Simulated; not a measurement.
Geometry relaxation, with input and output: CuSi₁₆ (charge +1) (part 3 of 3)

CuSi₁₆ (defect cell, 17 atoms in the cell, total charge +1); DFT PBE, scalar-relativistic, plane waves, PAW, PAW set soft_1, no spin polarisation; cutoff 420 eV, 2×2×2 k-mesh, Gaussian smearing of 0.02 eV. It belongs to a series of runs on one base structure; here: end point A relaxed.

Geometry of the input (Å; fractional positions):
```
0.0000  5.4300  5.4300
5.4300  0.0000  5.4300
5.4300  5.4300  0.0000
Si 0.0000  0.0000  0.0000
Si 0.1250  0.1250  0.1250
Si -0.0000  0.0000  0.5000
Si 0.1250  0.1250  0.6250
Si -0.0000  0.5000  0.0000
Si 0.1250  0.6250  0.1250
Si -0.0000  0.5000  0.5000
Si 0.1250  0.6250  0.6250
Si 0.5000  -0.0000  0.0000
Si 0.6250  0.1250  0.1250
Si 0.5000  0.0000  0.5000
Si 0.6250  0.1250  0.6250
Si 0.5000  0.5000  0.0000
Si 0.6250  0.6250  0.1250
Si 0.5000  0.5000  0.5000
Si 0.6250  0.6250  0.6250
Cu 0.8138  0.8187  0.5503
```

### Trajectory as extended XYZ, continued
```
17
Lattice="0.0000 5.4300 5.4300 5.4300 0.0000 5.4300 5.4300 5.4300 0.0000" Properties=species:S:1:pos:R:3:forces:R:3 step=8 energy=-16802.51862
Si    0.1395    0.1136   -0.1395    0.0103   0.0189  -0.0070
Si    1.3912    1.4091    1.3641   -0.0079  -0.0140   0.0025
Si    2.7948    2.7599    0.0881    0.0177   0.0081  -0.0210
Si    4.2038    4.2368    1.2256   -0.0248   0.0150   0.0117
Si    2.6687    0.0309    2.7615    0.0120   0.0078  -0.0051
Si    4.0670    1.4098    4.0388   -0.0059  -0.0113   0.0002
Si    5.3418    2.7627    2.6347    0.0264  -0.0093  -0.0041
Si    6.7463    4.1327    4.1133   -0.0094   0.0094   0.0138
Si    0.0018    2.6633    2.7544    0.0081   0.0029   0.0056
Si    1.4116    4.0428    4.0196   -0.0140  -0.0022   0.0082
Si    2.7679    5.3649    2.6641    0.0226   0.0154  -0.0269
Si    4.1553    6.7401    4.1538    0.0016   0.0002   0.0124
Si    2.6758    2.6627    5.4287    0.0038   0.0056  -0.0055
Si    3.9424    3.9644    6.9182   -0.0051  -0.0086   0.0006
Si    5.3106    5.2659    5.5506    0.0237  -0.0061  -0.0141
Si    6.7069    6.7415    6.7068   -0.0190  -0.0117  -0.0081
Cu    7.4088    7.4061    8.8820   -0.0403  -0.0203   0.0367
17
Lattice="0.0000 5.4300 5.4300 5.4300 0.0000 5.4300 5.4300 5.4300 0.0000" Properties=species:S:1:pos:R:3:forces:R:3 step=9 energy=-16802.52264
Si    0.1426    0.1144   -0.1441   -0.0095   0.0587   0.0040
Si    1.3882    1.4114    1.3591    0.0591  -0.0212   0.0296
Si    2.8083    2.7617    0.0934   -0.0449   0.0721  -0.0339
Si    4.2046    4.2533    1.2304   -0.0214  -0.0372  -0.0062
Si    2.6753    0.0368    2.7538    0.0021   0.0068   0.0152
Si    4.0691    1.4133    4.0418   -0.0181  -0.0231  -0.0722
Si    5.3411    2.7606    2.6205    0.0302   0.0472   0.0914
Si    6.7617    4.1261    4.1028   -0.0033  -0.0208  -0.0138
Si    0.0036    2.6668    2.7494   -0.0328   0.0372   0.0500
Si    1.4126    4.0461    4.0196    0.0060  -0.0629  -0.0211
Si    2.7645    5.3718    2.6632    0.0427   0.0341  -0.0250
Si    4.1575    6.7503    4.1622    0.0052  -0.0598  -0.0877
Si    2.6787    2.6655    5.4299   -0.0262   0.0430   0.0164
Si    3.9498    3.9759    6.9106    0.0264  -0.0528  -0.0302
Si    5.3238    5.2586    5.5314   -0.0069   0.0360   0.0285
Si    6.6980    6.7461    6.7025    0.0671  -0.0679  -0.0099
Cu    7.3546    7.3486    8.9384   -0.0758   0.0104   0.0649
17
Lattice="0.0000 5.4300 5.4300 5.4300 0.0000 5.4300 5.4300 5.4300 0.0000" Properties=species:S:1:pos:R:3:forces:R:3 step=10 energy=-16802.52838
Si    0.1461    0.1186   -0.1486   -0.0158   0.0747   0.0054
Si    1.3907    1.4141    1.3581    0.0944  -0.0214   0.0447
Si    2.8170    2.7666    0.0953   -0.0742   0.1118  -0.0411
Si    4.2088    4.2642    1.2312   -0.0250  -0.0676  -0.0079
Si    2.6821    0.0356    2.7456   -0.0030   0.0052   0.0250
Si    4.0683    1.4160    4.0397   -0.0258  -0.0261  -0.1116
Si    5.3424    2.7621    2.6121    0.0305   0.0804   0.1363
Si    6.7725    4.1220    4.0952    0.0034  -0.0779  -0.0264
Si    0.0042    2.6712    2.7445   -0.0528   0.0546   0.0667
Si    1.4147    4.0482    4.0179    0.0120  -0.0961  -0.0332
Si    2.7644    5.3764    2.6602    0.0542   0.0584  -0.0311
Si    4.1565    6.7582    4.1627   -0.0283  -0.0897  -0.1469
Si    2.6821    2.6697    5.4301   -0.0351   0.0628   0.0279
Si    3.9614    3.9860    6.8987    0.0363  -0.0815  -0.0393
Si    5.3349    5.2614    5.5161   -0.0137   0.0709   0.0408
Si    6.6975    6.7506    6.7015    0.1204  -0.0999   0.0252
Cu    7.2906    7.2864    9.0046   -0.0772   0.0415   0.0652
17
Lattice="0.0000 5.4300 5.4300 5.4300 0.0000 5.4300 5.4300 5.4300 0.0000" Properties=species:S:1:pos:R:3:forces:R:3 step=12 energy=-16802.54822
Si    0.1330    0.1351   -0.1345    0.0330  -0.0474  -0.0368
Si    1.4332    1.4192    1.3782   -0.1010  -0.0391  -0.0505
Si    2.8051    2.7976    0.0602    0.0433  -0.0109   0.1872
Si    4.2101    4.2408    1.2387    0.1146   0.0824  -0.0583
Si    2.7038   -0.0229    2.7188    0.0000   0.0468  -0.0580
Si    4.0459    1.4065    4.0008    0.0566  -0.0267   0.1385
Si    5.3698    2.7799    2.6397   -0.1844   0.0259  -0.1330
Si    6.7702    4.1125    4.0948   -0.0128   0.1664   0.0531
Si   -0.0007    2.6832    2.7311    0.0938  -0.0212  -0.0736
Si    1.4101    4.0479    4.0124   -0.0584   0.1137   0.1053
Si    2.7727    5.3888    2.6519    0.0014  -0.2156  -0.0488
Si    4.1155    6.7682    4.1080    0.1207   0.0166   0.0797
Si    2.6960    2.6864    5.4206    0.0076  -0.0239  -0.0757
Si    4.0252    3.9998    6.8311   -0.0007   0.0719   0.0267
Si    5.3680    5.3524    5.4905   -0.0313  -0.0694  -0.0113
Si    6.7547    6.7678    6.7432   -0.0371   0.0186  -0.1004
Cu    7.1216    7.1441    9.1795   -0.0454  -0.0880   0.0559
17
Lattice="0.0000 5.4300 5.4300 5.4300 0.0000 5.4300 5.4300 5.4300 0.0000" Properties=species:S:1:pos:R:3:forces:R:3 step=13 energy=-16802.55977
Si    0.1442    0.1369   -0.1500   -0.0290  -0.0042  -0.0053
Si    1.4240    1.4166    1.3717    0.0243   0.0245   0.0130
Si    2.8109    2.7988    0.0760   -0.0080  -0.0037  -0.0410
Si    4.2286    4.2547    1.2260   -0.0062  -0.0265   0.0514
Si    2.7015   -0.0093    2.7181   -0.0216  -0.0118   0.0023
Si    4.0492    1.4098    4.0101    0.0038   0.0287  -0.0054
Si    5.3604    2.7810    2.6294    0.0237  -0.0214  -0.0259
Si    6.7735    4.1175    4.0969    0.0213  -0.0084   0.0230
Si    0.0032    2.6857    2.7244   -0.0266  -0.0173  -0.0047
Si    1.4110    4.0462    4.0162    0.0412  -0.0090  -0.0203
Si    2.7753    5.3725    2.6457   -0.0408   0.0370  -0.0057
Si    4.1185    6.7707    4.1092    0.0155   0.0143   0.0437
Si    2.6970    2.6876    5.4239   -0.0134  -0.0165   0.0078
Si    4.0210    4.0090    6.8373    0.0092   0.0117   0.0142
Si    5.3628    5.3462    5.4870   -0.0092  -0.0042  -0.0392
Si    6.7516    6.7621    6.7392   -0.0087   0.0073   0.0120
Cu    7.1014    7.1215    9.2040    0.0243  -0.0006  -0.0198
17
Lattice="0.0000 5.4300 5.4300 5.4300 0.0000 5.4300 5.4300 5.4300 0.0000" Properties=species:S:1:pos:R:3:forces:R:3 step=14 energy=-16802.55622 accepted=F
Si    0.1319    0.1355   -0.1452    0.0355   0.0206   0.0242
Si    1.4395    1.4383    1.3528   -0.0230  -0.0374  -0.0445
Si    2.8417    2.8348    0.0846    0.0570   0.0863   0.0928
Si    4.2595    4.2720    1.2925   -0.0889  -0.0960  -0.1310
Si    2.6904   -0.0104    2.6955    0.0235   0.0529   0.0531
Si    4.0392    1.3959    4.0137   -0.0521  -0.0528  -0.0476
Si    5.3694    2.7414    2.6345    0.0536   0.0570   0.0618
Si    6.7964    4.1117    4.1018   -0.0080  -0.0339  -0.0521
Si   -0.0044    2.6860    2.7010    0.0301   0.0442   0.0440
Si    1.3956    4.0412    4.0183   -0.0452  -0.0531  -0.0315
Si    2.7452    5.3797    2.6526    0.0581   0.0271   0.0068
Si    4.1250    6.7950    4.1177   -0.0647  -0.0222  -0.0766
Si    2.6774    2.6747    5.4140    0.0569   0.0721   0.0621
Si    4.0113    4.0064    6.8212   -0.0309  -0.0618  -0.0615
Si    5.3476    5.3315    5.4524    0.0483   0.0653   0.1294
Si    6.7417    6.7428    6.7288   -0.0479  -0.0797  -0.0543
Cu    7.1267    7.1308    9.2287   -0.0023   0.0114   0.0251
17
Lattice="0.0000 5.4300 5.4300 5.4300 0.0000 5.4300 5.4300 5.4300 0.0000" Properties=species:S:1:pos:R:3:forces:R:3 step=16 energy=-16802.56230
Si    0.1310    0.1304   -0.1544    0.0145   0.0044   0.0080
Si    1.4276    1.4260    1.3543   -0.0118  -0.0102  -0.0106
Si    2.8270    2.8226    0.0842    0.0046   0.0177   0.0272
Si    4.2511    4.2539    1.2662   -0.0062  -0.0034  -0.0303
Si    2.6877   -0.0057    2.7066    0.0100   0.0075   0.0086
Si    4.0404    1.4033    4.0104   -0.0037  -0.0110  -0.0074
Si    5.3751    2.7573    2.6385   -0.0053   0.0181   0.0162
Si    6.7893    4.1150    4.1083   -0.0144   0.0049  -0.0098
Si   -0.0032    2.6846    2.7091    0.0096   0.0104   0.0076
Si    1.4054    4.0402    4.0107   -0.0186  -0.0025  -0.0013
Si    2.7590    5.3783    2.6427    0.0183  -0.0119  -0.0010
Si    4.1195    6.7862    4.1137   -0.0004  -0.0126  -0.0229
Si    2.6876    2.6859    5.4199    0.0084   0.0091   0.0104
Si    4.0135    4.0100    6.8327   -0.0045  -0.0057  -0.0162
Si    5.3498    5.3431    5.4708    0.0093   0.0080   0.0264
Si    6.7489    6.7501    6.7312   -0.0059  -0.0185  -0.0160
Cu    7.1246    7.1260    9.2199   -0.0039  -0.0045   0.0112
17
Lattice="0.0000 5.4300 5.4300 5.4300 0.0000 5.4300 5.4300 5.4300 0.0000" Properties=species:S:1:pos:R:3:forces:R:3 step=17 energy=-16802.56264
Si    0.1342    0.1320   -0.1540   -0.0010   0.0038  -0.0009
Si    1.4266    1.4244    1.3580    0.0005  -0.0040  -0.0021
Si    2.8232    2.8182    0.0823   -0.0052   0.0095   0.0069
Si    4.2475    4.2528    1.2568    0.0039  -0.0061  -0.0058
Si    2.6900   -0.0057    2.7101   -0.0021   0.0057  -0.0006
Si    4.0425    1.4054    4.0105    0.0020  -0.0040   0.0001
Si    5.3731    2.7627    2.6371   -0.0053   0.0077   0.0032
Si    6.7854    4.1159    4.1069    0.0025  -0.0018   0.0015
Si   -0.0026    2.6856    2.7118    0.0000   0.0028   0.0006
Si    1.4070    4.0411    4.0113   -0.0006  -0.0037   0.0018
Si    2.7633    5.3763    2.6423   -0.0018  -0.0014  -0.0037
Si    4.1195    6.7827    4.1120    0.0015  -0.0040  -0.0048
Si    2.6889    2.6861    5.4214   -0.0007   0.0054   0.0009
Si    4.0139    4.0104    6.8337    0.0022  -0.0049  -0.0012
Si    5.3516    5.3443    5.4748   -0.0038   0.0065   0.0040
Si    6.7495    6.7513    6.7332    0.0042  -0.0078  -0.0036
Cu    7.1205    7.1240    9.2167    0.0037  -0.0037   0.0036
```

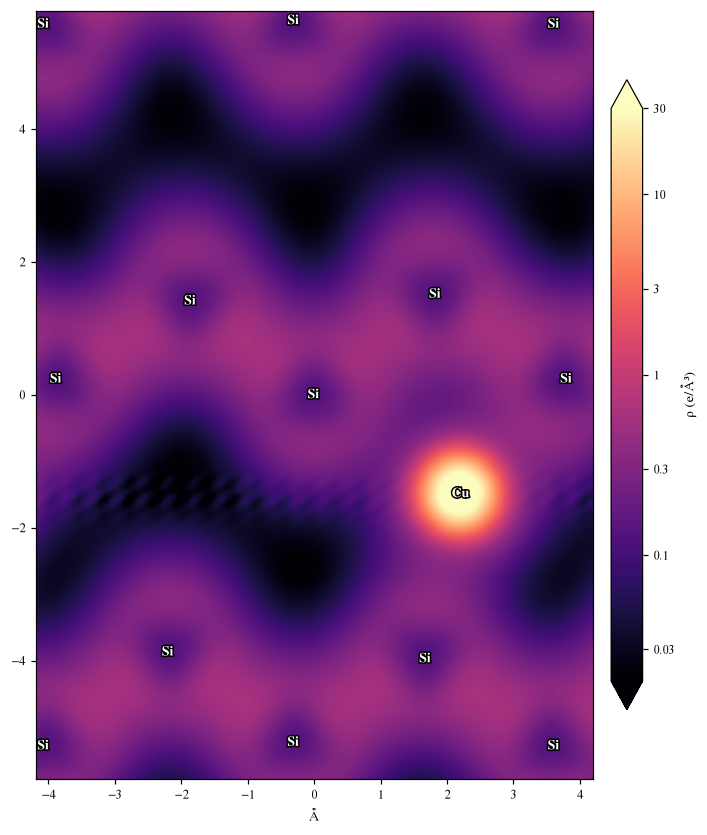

*Valence electron density on the (11̄0) plane of the calculation cell.*

Atoms in the plane: Si and Cu. Si–Si (2.33 Å): ρ at the midpoint is about 0.59 e/Å³, a local maximum along the line. Cu–Si (2.35 Å): ρ at the midpoint is about 0.41 e/Å³. Si–Si (2.37 Å): ρ is about 0.55 e/Å³ halfway, a local maximum along the line. Cu–Si (2.54 Å): ρ at the midpoint is about 0.33 e/Å³. Cu–Si (2.66 Å): ρ is about 0.23 e/Å³ halfway. Away from the nuclei the density in this plane falls to 0.006 e/Å³ at its lowest. In a PAW calculation such maps are meaningful between the atoms, not at the nuclei.

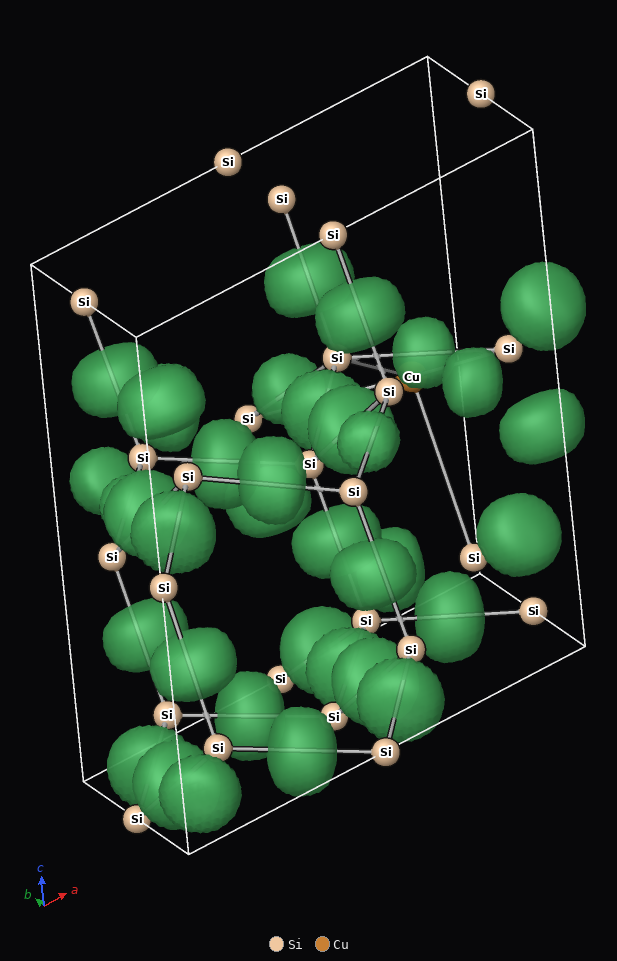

*Isosurface of the ELF at 0.85 (green), seen slightly off an axis. Core shells and regions of very low density are left out. Sticks mark near contacts. The outline is the calculation cell.*

Cu–Si (2.35 Å): the ELF is about 0.40 at the midpoint.

### Results in brief

| quantity | value |
| --- | --- |
| outcome | converged |
| electrons treated | 82 |
| free energy | −16802.5626 eV |
| Fermi energy | 7.122 eV |
| final volume | 320.21 Å³ |
| largest force (length of the vector) at the end | 0.013 eV/Å |
| wall time | 1.7 min |
| peak memory | 0.59 GiB |

### Remarks

The cell is charged and computed with a neutralising background, so its energy and pressure depend on the cell and aren't those of a real crystal. The k-point mesh may be coarse for a cell of this size, so the results may not be converged.

Hardware used: one thread of Arm Neoverse V2. The host was shared with other jobs. The program was a development build.
